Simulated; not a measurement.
**Run report: TiH4BrClO3, geometry relaxation**

- system: TiH4BrClO3
- method: RHF/def2-SVP

The input holds or restrains some coordinates. It belongs to a series of runs on one base structure; here: pulled along the bonds that form and break, towards end B. Figures and captions count atoms from 1; the log counts them from 0 in places.

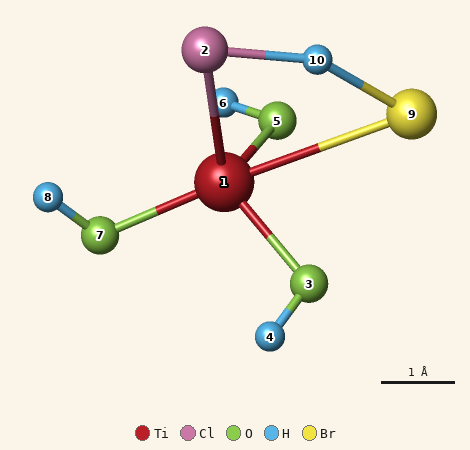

*The starting structure (ball-and-stick view, seen at a tilt; atoms are numbered from 1 in the order of the input). Sticks mark near contacts.*

Bond lengths as drawn: Br–H 1.79 Å, Br–Ti 2.85 Å, Cl–H 1.60 Å, Cl–Ti 2.72 Å, H–O 1.01 Å and O–Ti 1.92 Å.

The input
```yaml
crystal:
  periodic: [false, false, false]
  atoms:
    - { symbol: Ti, position_ang: [0.0, 0.0, 0.0] }
    - { symbol: Cl, position_ang: [0.0, 0.0, 2.72] }
    - { symbol: O, position_ang: [1.8106, 0.0, -0.6394] }
    - { symbol: H, position_ang: [2.1269, -0.9521, -0.756] }
    - { symbol: O, position_ang: [-0.9043, 1.5667, -0.6394] }
    - { symbol: H, position_ang: [-1.8621, 1.336, -0.8617] }
    - { symbol: O, position_ang: [-0.9043, -1.5667, -0.6394] }
    - { symbol: H, position_ang: [-1.359, -2.0324, 0.133] }
    - { symbol: Br, position_ang: [1.4947, 2.2541, 0.8987] }
    - { symbol: H, position_ang: [0.8411, 1.2685, 2.2375] }
basis:
  gaussian: { orbitals: def2-SVP }
hamiltonian:
  xc: hf
relax:
  f_tol: 0.15
  max_steps: 25
  restrain:
    - { distance: [0, 8], at: 2.55, k: 30.0 }
    - { distance: [9, 1], at: 1.37, k: 30.0 }
    - { distance: [0, 1], at: 3.57, k: 30.0 }
    - { distance: [9, 8], at: 2.75, k: 30.0 }
```

Run on 4 threads of Arm Neoverse V2, 24 GiB of memory available, shared host.

Command:
```bash
dft run input.yaml --threads 4 --pin off --max-ram 5120MiB --backend cpu --events-out ev --progress --plain --runs-dir out
```

What the program printed
```
The last accepted step is kept in [file] (removed where the run ends without a failure and the disk answers)
Engine: dft, aarch64-unknown-linux-gnu
Functional definition: HF
  exchange = exact_x
  correlation = 0
1540 factors; integrals over basis functions are off by at most 2.4e-4 eV
mean field evaluation 1: about -111731.1512 eV, gradient 7.5e1 eV
mean field evaluation 2: about -111731.2621 eV, gradient 7.6e1 eV
mean field evaluation 4: about -111744.4647 eV, gradient 1.5e1 eV
mean field evaluation 8: about -111744.9568 eV, gradient 7.3e-1 eV
mean field evaluation 16: about -111744.9912 eV, gradient 5.3e-5 eV
mean field -111744.99117641 eV, -4106.5526822575 hartree, gradient 5.3e-5 eV, S^2 0.000000; 0 other end points of the search recorded, 0 dependent functions left out
the calculation of the forces begins
reference -111744.99117641 eV, -4106.5526822575 hartree; 51, 51 occupied and 92, 92 virtual orbitals, 1540 factors
relax step   1: F+E_penalty+E_count = -111744.99117641 eV  Δ(F+E_penalty+E_count) = +0.000e0 eV  max|allowed force component| = 4.730e0 eV/Å  E_restraint = 26.88838869 eV  max|allowed force component, restraints' pulls added| = 2.529e1 eV/Å  Δτ_max = 0.0000 Å  (49 SCF iters, accepted)
  distance Ti 0 - Br 8 = 2.8500 Å
  distance H 9 - Cl 1 = 1.5967 Å
  distance Ti 0 - Cl 1 = 2.7200 Å
  distance H 9 - Br 8 = 1.7863 Å
these checks for a lower state are left out or cut short: starts, cluster_reference, orbital_swaps, neighbouring_geometries, increment
1540 factors; integrals over basis functions are off by at most 4.4e-4 eV
mean field -111745.47574647 eV, -4106.5704898788 hartree, gradient 1.5e-5 eV, S^2 0.000000; 0 other end points of the search recorded, 0 dependent functions left out
[... from here on the field's lines of each further geometry are left out, up to the last ...]
relax step   2: F+E_penalty+E_count = -111745.47574647 eV  Δ(F+E_penalty+E_count) = -4.846e-1 eV  max|allowed force component| = 3.219e0 eV/Å  E_restraint = 11.49183690 eV  max|allowed force component, restraints' pulls added| = 1.594e1 eV/Å  Δτ_max = 0.1910 Å  (53 SCF iters, accepted)
relax step   3: F+E_penalty+E_count = -111745.89181499 eV  Δ(F+E_penalty+E_count) = -4.161e-1 eV  max|allowed force component| = 2.332e0 eV/Å  E_restraint = 3.25178263 eV  max|allowed force component, restraints' pulls added| = 8.319e0 eV/Å  Δτ_max = 0.1949 Å  (52 SCF iters, accepted)
relax step   4: F+E_penalty+E_count = -111746.47142183 eV  Δ(F+E_penalty+E_count) = -5.796e-1 eV  max|allowed force component| = 1.776e0 eV/Å  E_restraint = 0.25881108 eV  max|allowed force component, restraints' pulls added| = 2.621e0 eV/Å  Δτ_max = 0.1945 Å  (51 SCF iters, accepted)
relax step   5: F+E_penalty+E_count = -111747.29812061 eV  Δ(F+E_penalty+E_count) = -8.267e-1 eV  max|allowed force component| = 1.355e0 eV/Å  E_restraint = 0.04961110 eV  max|allowed force component, restraints' pulls added| = 1.355e0 eV/Å  Δτ_max = 0.1941 Å  (49 SCF iters, accepted)
relax step   6: F+E_penalty+E_count = -111747.86131168 eV  Δ(F+E_penalty+E_count) = -5.632e-1 eV  max|allowed force component| = 1.524e0 eV/Å  E_restraint = 0.01355919 eV  max|allowed force component, restraints' pulls added| = 8.854e-1 eV/Å  Δτ_max = 0.1945 Å  (50 SCF iters, accepted)
relax step   7: F+E_penalty+E_count = -111748.27098571 eV  Δ(F+E_penalty+E_count) = -4.097e-1 eV  max|allowed force component| = 1.566e0 eV/Å  E_restraint = 0.01577636 eV  max|allowed force component, restraints' pulls added| = 9.136e-1 eV/Å  Δτ_max = 0.1946 Å  (50 SCF iters, accepted)
relax step   8: F+E_penalty+E_count = -111748.53381627 eV  Δ(F+E_penalty+E_count) = -2.628e-1 eV  max|allowed force component| = 1.274e0 eV/Å  E_restraint = 0.03899596 eV  max|allowed force component, restraints' pulls added| = 4.252e-1 eV/Å  Δτ_max = 0.1947 Å  (42 SCF iters, accepted)
relax step   9: F+E_penalty+E_count = -111748.63747264 eV  Δ(F+E_penalty+E_count) = -1.037e-1 eV  max|allowed force component| = 1.229e0 eV/Å  E_restraint = 0.04651368 eV  max|allowed force component, restraints' pulls added| = 1.727e-1 eV/Å  Δτ_max = 0.1996 Å  (42 SCF iters, accepted)
relax step  10: F+E_penalty+E_count = -111748.67808676 eV  Δ(F+E_penalty+E_count) = -4.061e-2 eV  max|allowed force component| = 1.130e0 eV/Å  E_restraint = 0.04688679 eV  max|allowed force component, restraints' pulls added| = 2.241e-1 eV/Å  Δτ_max = 0.2000 Å  (41 SCF iters, accepted)
relax step  11: F+E_penalty+E_count = -111748.67378213 eV  Δ(F+E_penalty+E_count) = +4.305e-3 eV  max|allowed force component| = 1.585e0 eV/Å  E_restraint = 0.03206450 eV  max|allowed force component, restraints' pulls added| = 9.588e-1 eV/Å  Δτ_max = 0.1951 Å  (40 SCF iters, accepted)
relax step  12: F+E_penalty+E_count = -111748.74383875 eV  Δ(F+E_penalty+E_count) = -7.006e-2 eV  max|allowed force component| = 1.506e0 eV/Å  E_restraint = 0.03575793 eV  max|allowed force component, restraints' pulls added| = 6.892e-1 eV/Å  Δτ_max = 0.2000 Å  (41 SCF iters, accepted)
relax step  13: F+E_penalty+E_count = -111748.81494895 eV  Δ(F+E_penalty+E_count) = -7.111e-2 eV  max|allowed force component| = 1.409e0 eV/Å  E_restraint = 0.04666301 eV  max|allowed force component, restraints' pulls added| = 5.230e-1 eV/Å  Δτ_max = 0.1963 Å  (40 SCF iters, accepted)
relax step  14: F+E_penalty+E_count = -111748.86423263 eV  Δ(F+E_penalty+E_count) = -4.928e-2 eV  max|allowed force component| = 1.532e0 eV/Å  E_restraint = 0.03309272 eV  max|allowed force component, restraints' pulls added| = 3.928e-1 eV/Å  Δτ_max = 0.1950 Å  (41 SCF iters, accepted)
relax step  15: F+E_penalty+E_count = -111748.92997113 eV  Δ(F+E_penalty+E_count) = -6.574e-2 eV  max|allowed force component| = 1.551e0 eV/Å  E_restraint = 0.05745939 eV  max|allowed force component, restraints' pulls added| = 8.580e-1 eV/Å  Δτ_max = 0.1950 Å  (41 SCF iters, accepted)
relax step  16: F+E_penalty+E_count = -111748.93780209 eV  Δ(F+E_penalty+E_count) = -7.831e-3 eV  max|allowed force component| = 1.820e0 eV/Å  E_restraint = 0.02611268 eV  max|allowed force component, restraints' pulls added| = 1.112e0 eV/Å  Δτ_max = 0.1920 Å  (40 SCF iters, accepted)
relax step  17: F+E_penalty+E_count = -111748.99501350 eV  Δ(F+E_penalty+E_count) = -5.721e-2 eV  max|allowed force component| = 1.552e0 eV/Å  E_restraint = 0.03321727 eV  max|allowed force component, restraints' pulls added| = 4.068e-1 eV/Å  Δτ_max = 0.2000 Å  (41 SCF iters, accepted)
relax step  18: F+E_penalty+E_count = -111749.03362042 eV  Δ(F+E_penalty+E_count) = -3.861e-2 eV  max|allowed force component| = 1.284e0 eV/Å  E_restraint = 0.04080870 eV  max|allowed force component, restraints' pulls added| = 1.606e-1 eV/Å  Δτ_max = 0.1997 Å  (41 SCF iters, accepted)
the calculation of the forces begins
reference -111749.04397682 eV, -4106.7016199256 hartree; 51, 51 occupied and 92, 92 virtual orbitals, 1544 factors
relax step  19: F+E_penalty+E_count = -111749.04397682 eV  Δ(F+E_penalty+E_count) = -1.036e-2 eV  max|allowed force component| = 1.283e0 eV/Å  E_restraint = 0.03940844 eV  max|allowed force component, restraints' pulls added| = 4.925e-2 eV/Å  Δτ_max = 0.1617 Å  (40 SCF iters, accepted)
  distance Ti 0 - Br 8 = 2.5289 Å
  distance H 9 - Cl 1 = 1.3240 Å
  distance Ti 0 - Cl 1 = 3.5779 Å
  distance H 9 - Br 8 = 2.7498 Å
1544 factors; integrals over basis functions are off by at most 9.3e-4 eV
mean field evaluation 192: about -111749.0440 eV, gradient 1.2e-5 eV
```

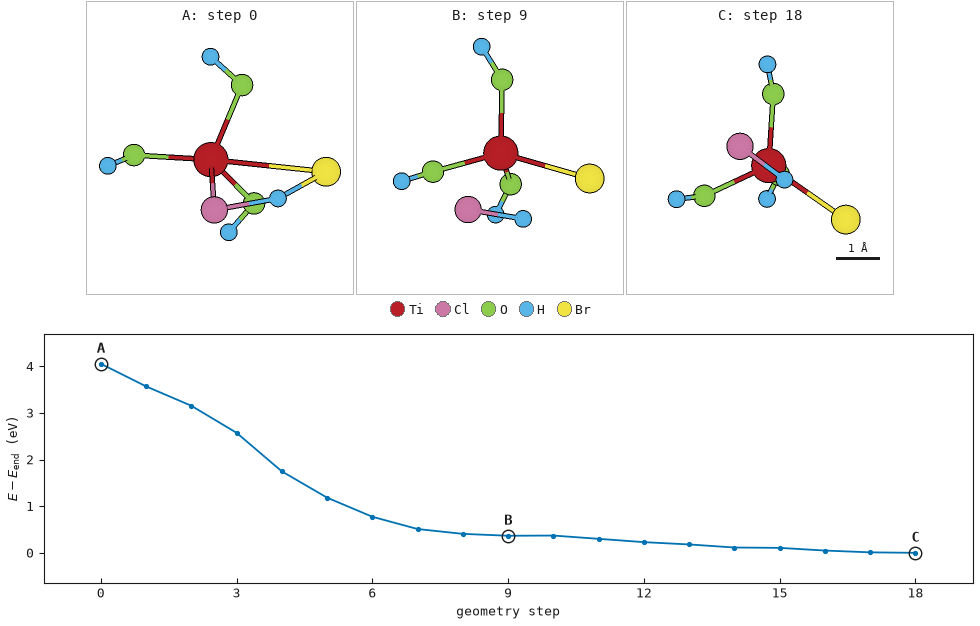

*Frames of the restrained relaxation (ball-and-stick view, seen at a tilt) above the curves, on which the letters mark them (the first geometry is step 0 here and step 1 in the log).*

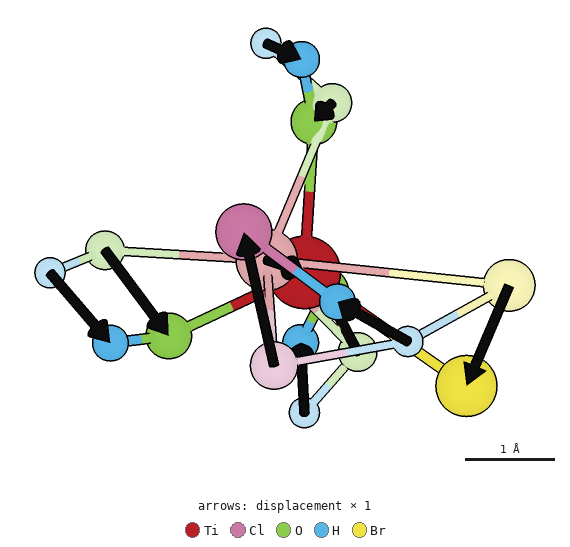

*Start (faint) and end (solid) with the displacements as black arrows, at true length (ball-and-stick view, seen at a tilt). The two geometries are laid on each other by the best rigid fit.*

Cl2 moves most after the best rigid fit: 1.65 Å. By element the largest moves are Cl 1.65 Å, H 1.42 Å, O 1.33 Å, Br 1.23 Å, Ti 0.64 Å. Among the contacts that change: Br9–H10 1.786 → 2.750 Å, Ti1–Cl2 2.720 → 3.578 Å, Ti1–Br9 2.850 → 2.529 Å, Cl2–H10 1.597 → 1.324 Å. Bonds break: Br9–H10 (1.79 → 2.75 Å), Ti1–Cl2 (2.72 → 3.58 Å). Among the angles that change: O7–Ti1–Br9 176.5° → 107.8°, O3–Ti1–Br9 67.1° → 107.7°, Ti1–O5–H6 109.5° → 148.9°. After 18 geometry steps the energy has fallen by 4.053 eV. The largest force component goes from 4.7 to 1.3 eV/Å. (Atoms are counted from 1 in the order of the input.)

```
mean field -111749.04397682 eV, -4106.7016199256 hartree, gradient 1.2e-5 eV, S^2 0.000000; 1 other end points of the search recorded, 0 dependent functions left out
the calculation of the forces begins
reference -111749.04397682 eV, -4106.7016199256 hartree; 51, 51 occupied and 92, 92 virtual orbitals, 1544 factors
Total energy: -111749.04397682 eV, -4106.7016199256 hartree
Atom 0 at     0.492003     0.173027    -0.360141 Å, force     0.489618     0.252049     0.229065 eV/Å
Atom 1 at    -1.428952     0.609939     2.626506 Å, force     1.150259     0.593579     0.375970 eV/Å
Atom 2 at     1.384327    -0.120523    -1.834595 Å, force    -0.000953    -0.004023    -0.015566 eV/Å
Atom 3 at     1.943547    -0.781497    -2.212656 Å, force    -0.004284     0.008712    -0.012730 eV/Å
Atom 4 at    -0.932961     1.100523    -0.736690 Å, force    -0.010681     0.049251    -0.035042 eV/Å
Atom 5 at    -1.774558     1.434788    -0.468277 Å, force     0.037411    -0.028322     0.028968 eV/Å
Atom 6 at     0.145033    -1.358153     0.393824 Å, force     0.028074    -0.010720     0.010190 eV/Å
Atom 7 at    -0.353453    -1.803319     1.061484 Å, force    -0.012960     0.025209    -0.006041 eV/Å
Atom 8 at     1.995306     1.477818     1.199655 Å, force    -0.393920    -0.320007    -0.379897 eV/Å
Atom 9 at    -0.226692     1.141496     2.784191 Å, force    -1.282565    -0.565727    -0.194919 eV/Å
Dipole moment:    -0.407513    -0.473763    -0.071355 e Å
```

Trajectory as extended XYZ (Å, eV, eV/Å), 11 of the 19 frames kept, from step=1 to step=19
```
10
Properties=species:S:1:pos:R:3:forces:R:3 step=1 energy=-111744.99118
Ti    0.0000    0.0000    0.0000    1.7575   2.7150  -2.6305
Cl    0.0000    0.0000    2.7200   -0.1794  -0.2959  -1.3025
O     1.8106    0.0000   -0.6394   -3.0470  -4.4462   0.4944
H     2.1269   -0.9521   -0.7560   -0.7045   2.6077  -0.0285
O    -0.9043    1.5667   -0.6394   -1.8563  -4.7295   0.5028
H    -1.8621    1.3360   -0.8617    2.5935   0.8426   0.3410
O    -0.9043   -1.5667   -0.6394    0.3815   1.6938   4.0981
H    -1.3590   -2.0324    0.1330    1.0637   0.9206  -2.4085
Br    1.4947    2.2541    0.8987   -0.4136   0.0706   1.9564
H     0.8411    1.2685    2.2375    0.4047   0.6213  -1.0227
10
Properties=species:S:1:pos:R:3:forces:R:3 step=3 energy=-111745.89181
Ti    0.0991    0.1499   -0.2623   -0.3026  -0.3677   0.7178
Cl    0.0120    0.0175    3.0073    0.4977   0.7281  -0.9411
O     1.7878   -0.0552   -0.6635   -0.2828  -1.8326  -1.1268
H     2.1220   -0.9420   -0.7614    0.1170  -0.0072  -0.2513
O    -0.9296    1.5217   -0.6561   -1.0122  -1.0694  -0.8355
H    -1.8457    1.3405   -0.8623    0.1858   0.2018  -0.1042
O    -0.8761   -1.5066   -0.5795    1.1326   2.3319   2.0711
H    -1.3426   -2.0158    0.1027    0.5558   0.5443  -1.1035
Br    1.5157    2.3082    0.6016   -0.4314   0.1374   1.1128
H     0.7009    1.0558    2.5269   -0.4599  -0.6666   0.4606
10
Properties=species:S:1:pos:R:3:forces:R:3 step=5 energy=-111747.29812
Ti    0.1970    0.2994   -0.2983   -0.0228  -0.2501  -0.4188
Cl   -0.0340   -0.0575    3.2378    0.5718   0.8377  -0.6325
O     1.7738   -0.2015   -0.9441   -0.6169  -0.3615  -0.2470
H     2.1160   -1.0838   -0.8421   -0.0878   0.1809  -0.3350
O    -1.0017    1.4674   -0.8962   -0.0367  -0.7174  -0.3084
H    -1.9322    1.2751   -0.9295    0.1854   0.0521  -0.2716
O    -0.7327   -1.2648   -0.4067    0.5547   1.1271   1.3554
H    -1.2592   -1.8850    0.0887    0.2269   0.2428  -0.3620
Br    1.4548    2.3378    0.6000   -0.2551  -0.3662   0.8120
H     0.6617    0.9869    2.8437   -0.5194  -0.7455   0.4079
10
Properties=species:S:1:pos:R:3:forces:R:3 step=6 energy=-111747.86131
Ti    0.2296    0.3540   -0.3446    0.1023  -0.0500  -0.2899
Cl   -0.0732   -0.1264    3.1915    1.0080   1.5238  -0.3230
O     1.7276   -0.2253   -1.1017   -0.5875   0.1150  -0.1375
H     2.0810   -1.0932   -0.9480   -0.0359   0.0986  -0.2900
O    -1.0033    1.4157   -1.0581    0.3663  -0.4951  -0.1679
H    -1.9323    1.2273   -1.0333    0.0786   0.0555  -0.2527
O    -0.6715   -1.1787   -0.2434    0.3998   0.7814   0.8600
H    -1.2179   -1.7944    0.2192    0.0160  -0.0064  -0.0427
Br    1.4450    2.3088    0.7481   -0.3393  -0.5124   0.4150
H     0.6588    0.9863    3.0236   -1.0083  -1.5103   0.2287
10
Properties=species:S:1:pos:R:3:forces:R:3 step=8 energy=-111748.53382
Ti    0.2654    0.4027   -0.3622    0.1559   0.2495  -0.4487
Cl   -0.1425   -0.2312    3.1442    0.8113   1.2303   0.4413
O     1.6088   -0.1889   -1.3363   -0.2178  -0.0912   0.1881
H     2.0246   -1.0344   -1.2152   -0.0081   0.1620  -0.2255
O    -0.9098    1.3133   -1.3100    0.0509  -0.3155   0.1871
H    -1.8517    1.2027   -1.2770    0.1406   0.1136  -0.1919
O    -0.5828   -1.0530    0.1143    0.1951   0.4252   0.1302
H    -1.1543   -1.6586    0.5562    0.0393   0.0041   0.0597
Br    1.3975    2.2483    0.9521   -0.3116  -0.5043  -0.0646
H     0.5884    0.8733    3.1872   -0.8556  -1.2736  -0.0756
10
Properties=species:S:1:pos:R:3:forces:R:3 step=10 energy=-111748.67809
Ti    0.2769    0.3796   -0.3584    0.3529   0.2610  -0.5416
Cl   -0.3752   -0.1438    3.1370    0.8619   1.0860   0.8958
O     1.5307   -0.1943   -1.4412    0.0046  -0.0255   0.1106
H     2.0418   -0.9802   -1.5759   -0.1133   0.1354  -0.0060
O    -0.9065    1.2489   -1.3090   -0.0531   0.0197   0.1374
H    -1.8374    1.3055   -1.4662    0.1193  -0.0092  -0.0176
O    -0.4964   -1.0445    0.2637    0.1581   0.1648  -0.1382
H    -0.9480   -1.6388    0.8348   -0.0482  -0.0896   0.1117
Br    1.4514    2.1128    1.0647   -0.2548  -0.4123  -0.2980
H     0.5062    0.8288    3.3038   -1.0272  -1.1303  -0.2540
10
Properties=species:S:1:pos:R:3:forces:R:3 step=12 energy=-111748.74384
Ti    0.3238    0.3358   -0.3617    0.3860   0.3772  -0.4024
Cl   -0.7039    0.0593    3.0767    1.2346   1.1263   0.8876
O     1.5097   -0.1863   -1.5390   -0.1235   0.1474   0.0667
H     2.0044   -0.9488   -1.7905    0.0068  -0.0503  -0.0185
O    -0.9207    1.2502   -1.1823    0.1084  -0.0746   0.1458
H    -1.8419    1.3657   -1.3464   -0.0345   0.0007  -0.0212
O    -0.3558   -1.1142    0.3040   -0.0343  -0.3177   0.2596
H    -0.7392   -1.6991    0.9478    0.1999   0.3264  -0.2943
Br    1.5979    1.9774    1.0808   -0.2374  -0.4415  -0.2819
H     0.3694    0.8342    3.2639   -1.5060  -1.0939  -0.3414
10
Properties=species:S:1:pos:R:3:forces:R:3 step=14 energy=-111748.86423
Ti    0.3779    0.3156   -0.3623    0.3349   0.3909  -0.1165
Cl   -0.9814    0.3016    2.9592    1.2501   0.6791   0.6934
O     1.4743   -0.1462   -1.6440   -0.1935   0.2695   0.0554
H     1.9394   -0.9210   -1.9022    0.1553  -0.2308  -0.1024
O    -0.9365    1.2387   -1.0573    0.2030  -0.1096   0.1684
H    -1.8660    1.3440   -1.1679   -0.0891   0.0308  -0.0154
O    -0.1937   -1.1712    0.3296    0.3146   0.1422  -0.2045
H    -0.5663   -1.7225    0.9925   -0.1370  -0.0911   0.2172
Br    1.7703    1.8184    1.1294   -0.3066  -0.4516  -0.3517
H     0.2255    0.8167    3.1763   -1.5317  -0.6294  -0.3440
10
Properties=species:S:1:pos:R:3:forces:R:3 step=15 energy=-111748.92997
Ti    0.4072    0.3043   -0.3629    0.4369   0.3163  -0.0649
Cl   -1.1463    0.3756    2.8860    1.3560   0.6309   0.5308
O     1.4472   -0.1222   -1.7076   -0.1935   0.0474   0.0594
H     1.9120   -0.9016   -1.9683    0.0509  -0.0188  -0.0366
O    -0.9446    1.2399   -0.9715    0.1307  -0.1724   0.1769
H    -1.8798    1.3500   -1.0469    0.0737   0.0263   0.0149
O    -0.0854   -1.1944    0.3700    0.2343   0.1218  -0.1543
H    -0.4589   -1.7168    1.0601   -0.0787   0.0263   0.0742
Br    1.9017    1.7034    1.1337   -0.4590  -0.4321  -0.3284
H     0.0905    0.8359    3.0607   -1.5513  -0.5457  -0.2719
10
Properties=species:S:1:pos:R:3:forces:R:3 step=17 energy=-111748.99501
Ti    0.4494    0.2441   -0.3548    0.4311   0.3776   0.0804
Cl   -1.3327    0.5881    2.7283    1.4071   0.4239   0.4381
O     1.3930   -0.1081   -1.7879   -0.0013  -0.0842  -0.0095
H     1.9342   -0.8301   -2.0739   -0.0423   0.0896  -0.0056
O    -0.9357    1.2014   -0.8177   -0.0801  -0.0927   0.0237
H    -1.8679    1.3600   -0.7779    0.1833   0.0095   0.0343
O     0.0353   -1.2731    0.3826    0.0668  -0.0816   0.0742
H    -0.3504   -1.7956    1.0694   -0.0240   0.0881  -0.0522
Br    1.9815    1.5463    1.1742   -0.3882  -0.3542  -0.3305
H    -0.0632    0.9412    2.9111   -1.5524  -0.3760  -0.2529
10
Properties=species:S:1:pos:R:3:forces:R:3 step=19 energy=-111749.04398
Ti    0.4920    0.1730   -0.3601    0.4896   0.2520   0.2291
Cl   -1.4290    0.6099    2.6265    1.1503   0.5936   0.3760
O     1.3843   -0.1205   -1.8346   -0.0010  -0.0040  -0.0156
H     1.9435   -0.7815   -2.2127   -0.0043   0.0087  -0.0127
O    -0.9330    1.1005   -0.7367   -0.0107   0.0493  -0.0350
H    -1.7746    1.4348   -0.4683    0.0374  -0.0283   0.0290
O     0.1450   -1.3582    0.3938    0.0281  -0.0107   0.0102
H    -0.3535   -1.8033    1.0615   -0.0130   0.0252  -0.0060
Br    1.9953    1.4778    1.1997   -0.3939  -0.3200  -0.3799
H    -0.2267    1.1415    2.7842   -1.2826  -0.5657  -0.1949
```

Summary

- outcome: converged under the restraints of the input
- total energy: −111749.0440 eV
- mean-field energy: −111749.0440 eV
- largest force (length of the vector) at the end, held atoms and coordinates included: 1.415 eV/Å
- wall time: 42 s (CPU time 2.5 min)
- peak memory: 0.49 GiB
